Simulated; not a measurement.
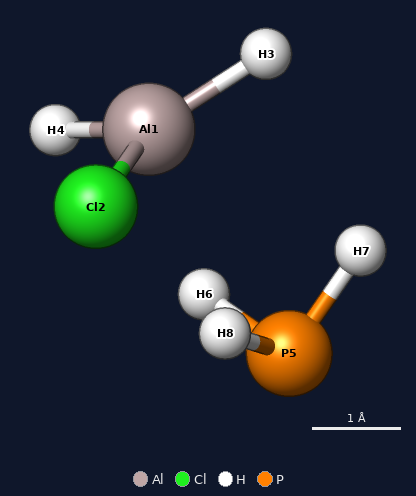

*The input geometry (ball-and-stick view, seen at a tilt; atoms are numbered from 1 in the order of the input). Sticks mark near contacts.*

Bond lengths as drawn: Al–Cl 2.14 Å, Al–H 1.59 Å and H–P 1.44 to 1.45 Å.

**AlPH$_{5}$Cl: nudged elastic band**

The run: nudged elastic band of AlPH$_{5}$Cl. Method and program: RKS PBE/def2-SVP.

It belongs to a series of runs on one base structure; here: band between the two ends. Figures and captions count atoms from 1; the log counts them from 0 in places.

The input
```yaml
crystal:
  periodic: [false, false, false]
  atoms:
    - { symbol: Al, position_ang: [0.031191, -0.003474, 0.217737] }
    - { symbol: Cl, position_ang: [-0.148886, 0.869757, 2.160512] }
    - { symbol: H, position_ang: [1.49269, -0.062819, -0.411942] }
    - { symbol: H, position_ang: [-1.323115, -0.254508, -0.582169] }
    - { symbol: P, position_ang: [0.218158, -3.172737, 1.086153] }
    - { symbol: H, position_ang: [-0.717147, -2.808054, 0.052254] }
    - { symbol: H, position_ang: [1.360798, -2.703934, 0.345774] }
    - { symbol: H, position_ang: [0.055311, -1.92523, 1.803582] }
basis:
  gaussian: { orbitals: def2-SVP }
hamiltonian:
  xc: pbe
neb:
  order_check: false
  images: 5
  f_tol: 0.05
  max_iterations: 60
  final_atoms:
    - { symbol: Al, position_ang: [0.0708905, 0.11512863, 0.08534373] }
    - { symbol: Cl, position_ang: [-0.79342916, 0.64580511, 1.99704758] }
    - { symbol: H, position_ang: [1.62167485, 0.46038941, -0.10976776] }
    - { symbol: H, position_ang: [-0.94896761, -0.00343006, -1.14267819] }
    - { symbol: P, position_ang: [0.24346829, -2.33817314, 0.76983804] }
    - { symbol: H, position_ang: [-0.98524305, -2.95834713, 1.15158858] }
    - { symbol: H, position_ang: [0.77339721, -3.39194321, -0.0422445] }
    - { symbol: H, position_ang: [0.98720897, -2.59042861, 1.96277352] }
  initial_path:
    images:
      - { positions_ang: [[0.031191, -0.003474, 0.217737], [-0.148886, 0.869757, 2.160512], [1.49269, -0.062819, -0.411942], [-1.323115, -0.254508, -0.582169], [0.218158, -3.172737, 1.086153], [-0.717147, -2.808054, 0.052254], [1.360798, -2.703934, 0.345774], [0.055311, -1.92523, 1.803582]] }
      - { positions_ang: [[0.02272617, -0.0048412, 0.13942942], [-0.09728084, 0.58910145, 2.29453195], [1.44737393, -0.0500546, -0.54032677], [-1.3304864, -0.17367515, -0.65382221], [0.17954114, -2.92938055, 1.00069148], [-0.70137682, -2.96300188, 0.02643883], [1.3904811, -2.76612833, 0.50806208], [0.05802172, -1.76301875, 1.89689623]] }
      - { positions_ang: [[0.01426134, -0.00620839, 0.06112183], [-0.04567567, 0.3084459, 2.42855189], [1.40205787, -0.0372902, -0.66871154], [-1.3378578, -0.09284229, -0.72547541], [0.14092429, -2.6860241, 0.91522996], [-0.68560665, -3.11794976, 0.00062365], [1.4201642, -2.82832266, 0.67035016], [0.06073243, -1.6008075, 1.99021046]] }
      - { positions_ang: [[0.0057965, -0.00757559, -0.01718575], [0.00592949, 0.02779036, 2.56257184], [1.3567418, -0.02452581, -0.79709632], [-1.34522921, -0.01200944, -0.79712862], [0.10230743, -2.44266765, 0.82976844], [-0.66983647, -3.27289764, -0.02519152], [1.4498473, -2.89051698, 0.83263825], [0.06344315, -1.43859625, 2.0835247]] }
      - { positions_ang: [[0.0274945, 0.03332582, 0.01699074], [-0.26052339, 0.23379527, 2.37406375], [1.44505282, 0.1371126, -0.5679868], [-1.21314201, -0.00914964, -0.91231181], [0.14936105, -2.40783614, 0.80979164], [-0.774972, -3.16804747, 0.36706851], [1.22436394, -3.05765906, 0.54101066], [0.37136509, -1.82254037, 2.0432743]] }
      - { positions_ang: [[0.0491925, 0.07422722, 0.05116724], [-0.52697627, 0.43980019, 2.18555566], [1.53336384, 0.298751, -0.33887728], [-1.08105481, -0.00628985, -1.027495], [0.19641467, -2.37300464, 0.78981484], [-0.88010752, -3.0631973, 0.75932854], [0.99888057, -3.22480114, 0.24938308], [0.67928703, -2.20648449, 2.00302391]] }
      - { positions_ang: [[0.0708905, 0.11512863, 0.08534373], [-0.79342916, 0.64580511, 1.99704758], [1.62167485, 0.46038941, -0.10976776], [-0.94896761, -0.00343006, -1.14267819], [0.24346829, -2.33817314, 0.76983804], [-0.98524305, -2.95834713, 1.15158858], [0.77339721, -3.39194321, -0.0422445], [0.98720897, -2.59042861, 1.96277352]] }
```

Launch command:
```bash
dft run input.yaml --threads 1 --pin off --max-ram 2048MiB --backend cpu --events-out ev --progress --plain --runs-dir out
```

The program's output
```
Engine: dft, aarch64-unknown-linux-gnu
Functional definition: PBE
  parameter kappa = 0.804
  parameter beta = 0.06672455060314922
  exchange = pbe_x(kappa = kappa, mu = beta*pi^2/3)
  correlation = pbe_c(beta = beta)
885 factors; their error is unknown
mean field evaluation 1: about -28467.0739 eV, gradient 1.8e1 eV
mean field evaluation 2: about -28467.7016 eV, gradient 1.4e1 eV
mean field evaluation 4: about -28468.2568 eV, gradient 7.2e-1 eV
mean field evaluation 8: about -28468.2256 eV, gradient 1.4e-2 eV
mean field -28468.22562120 eV, -1046.1879951228 hartree, gradient 2.9e-5 eV, S^2 0.000000; 0 other end points of the search recorded, 0 dependent functions left out
the calculation of the forces begins
reference -28468.22565796 eV, -1046.1879964738 hartree; 25, 25 occupied and 54, 54 virtual orbitals, 885 factors
885 factors; their error is unknown
mean field evaluation 16: about -28468.1547 eV, gradient 1.4e1 eV
mean field -28468.72269309 eV, -1046.2062621776 hartree, gradient 2.7e-5 eV, S^2 0.000000; 0 other end points of the search recorded, 0 dependent functions left out
[... from here on the field's lines of each further geometry are left out, up to the last ...]
NEB iter   1: max|band force component| = 5.147e0 eV/Å  barrier→ = 1.6658 eV  barrier← = 2.1629 eV  Δτ_max = 0.1986 Å  (163 SCF iters)
NEB iter   2: max|band force component| = 2.304e0 eV/Å  barrier→ = 1.2937 eV  barrier← = 1.7908 eV  Δτ_max = 0.1936 Å  (141 SCF iters)
NEB iter   3: max|band force component| = 8.959e-1 eV/Å  barrier→ = 0.9700 eV  barrier← = 1.4671 eV  Δτ_max = 0.2000 Å  (131 SCF iters)
NEB iter   4: max|band force component| = 1.405e0 eV/Å  barrier→ = 0.5164 eV  barrier← = 1.0135 eV  Δτ_max = 0.1003 Å  (136 SCF iters)
NEB iter   5: max|band force component| = 1.233e0 eV/Å  barrier→ = 0.3005 eV  barrier← = 0.7976 eV  Δτ_max = 0.1013 Å  (126 SCF iters)
NEB iter   6: max|band force component| = 1.214e0 eV/Å  barrier→ = 0.1501 eV  barrier← = 0.6472 eV  Δτ_max = 0.1924 Å  (126 SCF iters)
NEB iter   7: max|band force component| = 7.780e-1 eV/Å  barrier→ = 0.1140 eV  barrier← = 0.6110 eV  Δτ_max = 0.1981 Å  (125 SCF iters)
NEB iter   8: max|band force component| = 2.170e0 eV/Å  barrier→ = 0.0848 eV  barrier← = 0.5819 eV  CI = image 2  Δτ_max = 0.1987 Å  (124 SCF iters)
NEB iter   9: max|band force component| = 1.189e0 eV/Å  barrier→ = 0.3808 eV  barrier← = 0.8779 eV  CI = image 2  Δτ_max = 0.1981 Å  (124 SCF iters)
NEB iter  10: max|band force component| = 1.302e0 eV/Å  barrier→ = 0.6532 eV  barrier← = 1.1503 eV  CI = image 2  Δτ_max = 0.2000 Å  (122 SCF iters)
NEB iter  11: max|band force component| = 6.879e-1 eV/Å  barrier→ = 0.8251 eV  barrier← = 1.3222 eV  CI = image 2  Δτ_max = 0.1983 Å  (127 SCF iters)
NEB iter  12: max|band force component| = 6.013e-1 eV/Å  barrier→ = 0.8857 eV  barrier← = 1.3828 eV  CI = image 2  Δτ_max = 0.1993 Å  (124 SCF iters)
NEB iter  13: max|band force component| = 3.068e-1 eV/Å  barrier→ = 0.8442 eV  barrier← = 1.3413 eV  CI = image 2  Δτ_max = 0.1975 Å  (126 SCF iters)
NEB iter  14: max|band force component| = 1.268e-1 eV/Å  barrier→ = 0.8327 eV  barrier← = 1.3298 eV  CI = image 2  Δτ_max = 0.0912 Å  (118 SCF iters)
NEB iter  15: max|band force component| = 8.370e-2 eV/Å  barrier→ = 0.8286 eV  barrier← = 1.3257 eV  CI = image 2  Δτ_max = 0.0694 Å  (116 SCF iters)
NEB iter  16: max|band force component| = 6.504e-2 eV/Å  barrier→ = 0.8276 eV  barrier← = 1.3247 eV  CI = image 2  Δτ_max = 0.0860 Å  (120 SCF iters)
NEB iter  17: max|band force component| = 7.296e-2 eV/Å  barrier→ = 0.8269 eV  barrier← = 1.3240 eV  CI = image 2  Δτ_max = 0.0431 Å  (126 SCF iters)
NEB iter  18: max|band force component| = 5.258e-2 eV/Å  barrier→ = 0.8266 eV  barrier← = 1.3237 eV  CI = image 2  Δτ_max = 0.0431 Å  (115 SCF iters)
NEB iter  19: max|band force component| = 3.800e-2 eV/Å  barrier→ = 0.8263 eV  barrier← = 1.3234 eV  CI = image 2  Δτ_max = 0.0254 Å  (119 SCF iters)
NEB iter  20: max|band force component| = 7.708e-2 eV/Å  barrier→ = 0.8261 eV  barrier← = 1.3232 eV  CI = image 2  Δτ_max = 0.0430 Å  (25 SCF iters)
NEB iter  21: max|band force component| = 1.891e-1 eV/Å  barrier→ = 0.8261 eV  barrier← = 1.3232 eV  CI = image 2  Δτ_max = 0.0216 Å  (120 SCF iters)
NEB iter  22: max|band force component| = 9.588e-2 eV/Å  barrier→ = 0.8257 eV  barrier← = 1.3228 eV  CI = image 2  Δτ_max = 0.0431 Å  (121 SCF iters)
NEB iter  23: max|band force component| = 6.099e-2 eV/Å  barrier→ = 0.8256 eV  barrier← = 1.3227 eV  CI = image 2  Δτ_max = 0.0864 Å  (122 SCF iters)
the calculation of the forces begins
reference -28468.67609884 eV, -1046.2045498708 hartree; 25, 25 occupied and 54, 54 virtual orbitals, 885 factors
885 factors; their error is unknown
mean field -28467.40002912 eV, -1046.1576551733 hartree, gradient 1.0e-5 eV, S^2 0.000000; 1 other end points of the search recorded, 0 dependent functions left out
the calculation of the forces begins
reference -28467.40006729 eV, -1046.1576565760 hartree; 25, 25 occupied and 54, 54 virtual orbitals, 885 factors
NEB iter  24: max|band force component| = 4.605e-2 eV/Å  barrier→ = 0.8256 eV  barrier← = 1.3227 eV  CI = image 2  Δτ_max = 0.0000 Å  (237 SCF iters)
```

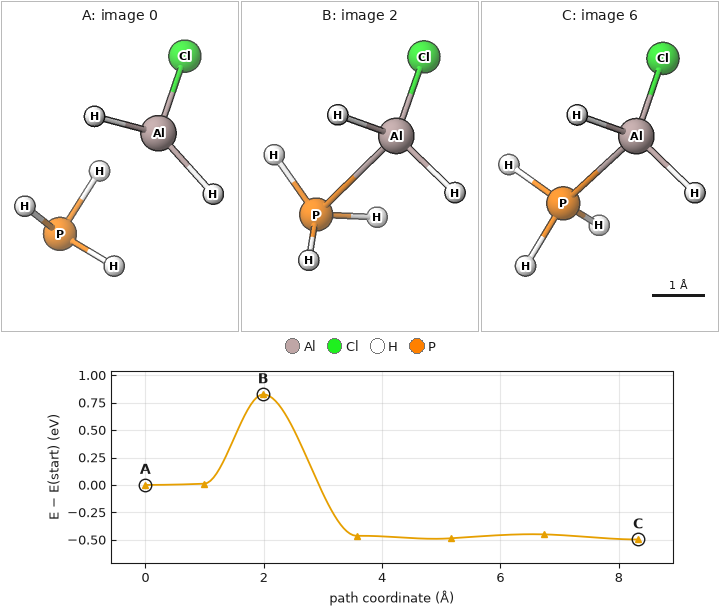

*Images of the last band (counted from 0; ball-and-stick, seen at a tilt) above the energy along the path; the line is a cubic interpolation that uses the forces.*

The highest image is number 2, 0.826 eV above the start and 1.323 eV above the end (the climbing image); the end lies 0.497 eV below the start. The path is 8.33 Å long. The band converged in 24 iterations.

```
Total energy: -28467.40006729 eV, -1046.1576565760 hartree
Atom 0 at     0.066034    -0.109526     0.179074 Å, force    -0.000994     0.002421    -0.004431 eV/Å
Atom 1 at     0.618819     0.727290     2.090902 Å, force     0.000674    -0.002032     0.001074 eV/Å
Atom 2 at     1.218194    -0.141785    -0.934640 Å, force    -0.000159    -0.001447    -0.000210 eV/Å
Atom 3 at    -1.488393    -0.023525    -0.202366 Å, force    -0.000573     0.000314     0.000767 eV/Å
Atom 4 at     0.141496    -2.725111     0.915719 Å, force     0.002310    -0.002328    -0.004488 eV/Å
Atom 5 at    -0.292256    -3.009823    -0.390593 Å, force     0.002651     0.003322     0.004289 eV/Å
Atom 6 at     1.504064    -2.468045     1.140731 Å, force    -0.002846     0.000117     0.001150 eV/Å
Atom 7 at    -0.798958    -2.310476     1.873075 Å, force    -0.001063    -0.000368     0.001849 eV/Å
Dipole moment:    -0.054084    -0.919960    -0.049536 e Å
this run last wrote the band of iteration 24 to [file]; this run last wrote the band within `neb.f_tol` of iteration 19 to [file]
```

The last band as extended XYZ (Å, eV, eV/Å)
```
8
Properties=species:S:1:pos:R:3:forces:R:3 image=0 energy=-28468.22562
Al    0.0312   -0.0035    0.2177    0.0010  -0.0014  -0.0076
Cl   -0.1489    0.8698    2.1605   -0.0001   0.0032   0.0039
H     1.4927   -0.0628   -0.4119   -0.0016   0.0008   0.0024
H    -1.3231   -0.2545   -0.5822    0.0021  -0.0009   0.0019
P     0.2182   -3.1727    1.0862    0.0021  -0.0031  -0.0082
H    -0.7171   -2.8081    0.0523   -0.0003  -0.0019   0.0023
H     1.3608   -2.7039    0.3458   -0.0014  -0.0015   0.0007
H     0.0553   -1.9252    1.8036   -0.0017   0.0048   0.0045
8
Properties=species:S:1:pos:R:3:forces:R:3 image=1 energy=-28468.21399
Al    0.0286   -0.0051    0.1932   -0.0013   0.0032   0.0013
Cl    0.2456    0.8384    2.1424   -0.0074   0.0024  -0.0008
H     1.3516   -0.1749   -0.6770    0.0029  -0.0016   0.0057
H    -1.4568   -0.1461   -0.3649    0.0017  -0.0026  -0.0028
P     0.1279   -3.1918    1.0253   -0.0024  -0.0164   0.0035
H    -0.3800   -2.7230   -0.2405   -0.0042   0.0075   0.0032
H     1.4270   -2.6028    0.8310    0.0007  -0.0025  -0.0093
H    -0.3750   -2.0558    1.7624    0.0099   0.0101  -0.0008
8
Properties=species:S:1:pos:R:3:forces:R:3 image=2 energy=-28467.40003
Al    0.0660   -0.1095    0.1791   -0.0010   0.0024  -0.0044
Cl    0.6188    0.7273    2.0909    0.0007  -0.0020   0.0011
H     1.2182   -0.1418   -0.9346   -0.0002  -0.0014  -0.0002
H    -1.4884   -0.0235   -0.2024   -0.0006   0.0003   0.0008
P     0.1415   -2.7251    0.9157    0.0023  -0.0023  -0.0045
H    -0.2923   -3.0098   -0.3906    0.0027   0.0033   0.0043
H     1.5041   -2.4680    1.1407   -0.0028   0.0001   0.0011
H    -0.7990   -2.3105    1.8731   -0.0011  -0.0004   0.0018
8
Properties=species:S:1:pos:R:3:forces:R:3 image=3 energy=-28468.68934
Al    0.0257    0.1356    0.0774   -0.0082  -0.0560   0.0051
Cl    0.9424    0.9048    1.8711   -0.0078  -0.0003   0.0186
H     0.9572    0.0643   -1.2225    0.0079  -0.0175   0.0102
H    -1.5672    0.2688   -0.0113   -0.0009  -0.0017  -0.0108
P     0.1269   -2.3656    0.8072   -0.0121   0.0069   0.0178
H     0.3516   -3.4411   -0.1119   -0.0146   0.0265   0.0032
H     1.1301   -2.7003    1.7689    0.0129   0.0080  -0.0320
H    -0.9975   -2.9274    1.4929    0.0228   0.0342  -0.0122
8
Properties=species:S:1:pos:R:3:forces:R:3 image=4 energy=-28468.71192
Al    0.0026    0.1060    0.0683    0.0084   0.0090   0.0267
Cl    0.3349    0.8227    2.0826    0.0105   0.0036  -0.0158
H     1.2617    0.1791   -0.9175   -0.0043  -0.0030  -0.0119
H    -1.5083    0.1330   -0.4592   -0.0083   0.0000   0.0089
P     0.1717   -2.3443    0.7868   -0.0042  -0.0014  -0.0216
H    -0.3025   -3.4443    0.0028    0.0164  -0.0068  -0.0024
H     1.4753   -2.8472    1.0855    0.0027   0.0053   0.0159
H    -0.4664   -2.6660    2.0225   -0.0213  -0.0067   0.0002
8
Properties=species:S:1:pos:R:3:forces:R:3 image=5 energy=-28468.67606
Al    0.0170    0.1301    0.0983   -0.0044  -0.0013  -0.0039
Cl   -0.2720    0.9266    2.0810   -0.0062   0.0019   0.0034
H     1.4793    0.3058   -0.5298    0.0018  -0.0006   0.0048
H    -1.2967   -0.0021   -0.8078    0.0055   0.0011  -0.0027
P     0.2214   -2.3595    0.7973    0.0029   0.0001  -0.0009
H    -0.8147   -3.2870    0.4624   -0.0040   0.0011   0.0055
H     1.3381   -3.1463    0.3722   -0.0037  -0.0043  -0.0049
H     0.2966   -2.6286    2.1983    0.0080   0.0021  -0.0013
8
Properties=species:S:1:pos:R:3:forces:R:3 image=6 energy=-28468.72269
Al    0.0709    0.1151    0.0853    0.0015  -0.0007   0.0002
Cl   -0.7934    0.6458    1.9970   -0.0030   0.0025   0.0048
H     1.6217    0.4604   -0.1098    0.0027   0.0011  -0.0002
H    -0.9490   -0.0034   -1.1427   -0.0009  -0.0022  -0.0015
P     0.2435   -2.3382    0.7698   -0.0011   0.0004  -0.0055
H    -0.9852   -2.9583    1.1516    0.0014   0.0004   0.0005
H     0.7734   -3.3919   -0.0422   -0.0010  -0.0010   0.0034
H     0.9872   -2.5904    1.9628    0.0003  -0.0004  -0.0017
```

Results in brief

```tsv
quantity	value
outcome	converged
highest image above the start	0.826 eV
highest image above the end	1.323 eV
hardware	1 thread of Arm Neoverse V1, 24 GiB of memory available, shared host
wall time	4.1 min
peak memory	0.14 GiB
```

Notes

Whether the highest image is a saddle point, and of what order, was not checked.
